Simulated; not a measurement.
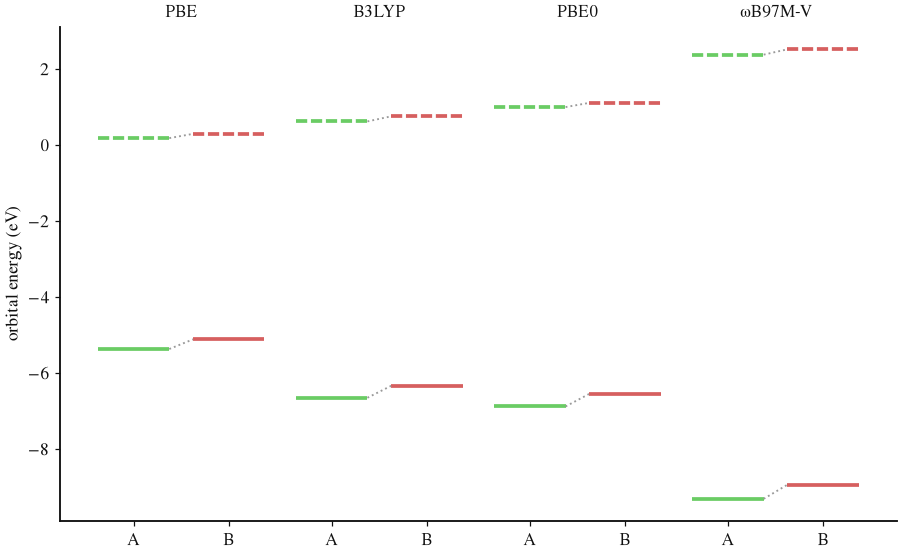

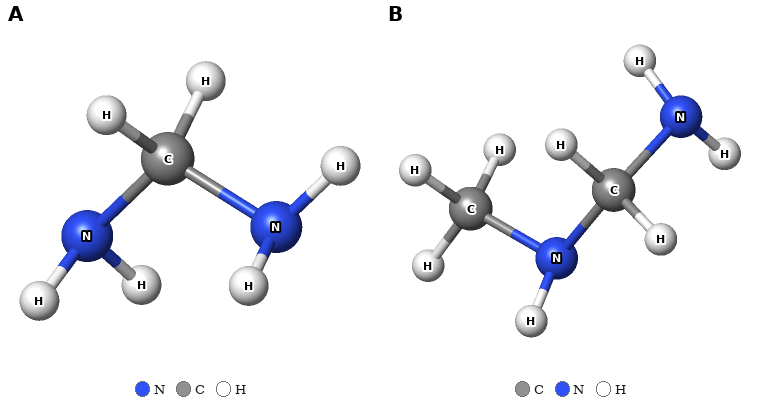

One change: A, CH₆N₂ (SMILES NCN), becomes B, C₂H₈N₂ (SMILES CNCN). H on N is replaced by CH₃. HOMO (solid) and LUMO (dashed) computed in def2-TZVPP at PBE0-D4/def2-TZVP geometries, both minima by their frequencies, gas phase. Empty levels above zero depend strongly on the basis.

Question: What does the change do to HOMO and LUMO?

Answer: PBE: the HOMO rises by 0.25 eV, the LUMO rises by 0.11 eV, and the separation goes from 5.55 to 5.41 eV. B3LYP: the HOMO rises by 0.31 eV, the LUMO rises by 0.13 eV, and the separation goes from 7.27 to 7.09 eV. PBE0: the HOMO rises by 0.33 eV, the LUMO rises by 0.11 eV, and the separation goes from 7.88 to 7.66 eV. ωB97M-V: the HOMO rises by 0.37 eV, the LUMO rises by 0.14 eV, and the separation goes from 11.69 to 11.45 eV.

Question: Do the functionals agree on the effect?

Answer: They agree on the direction for both levels; the HOMO shift lies between 0.25 and 0.37 eV and the LUMO shift between 0.11 and 0.14 eV, while the separations themselves differ by up to 6.1 eV between functionals.

Caveats: one conformer of each flexible molecule.
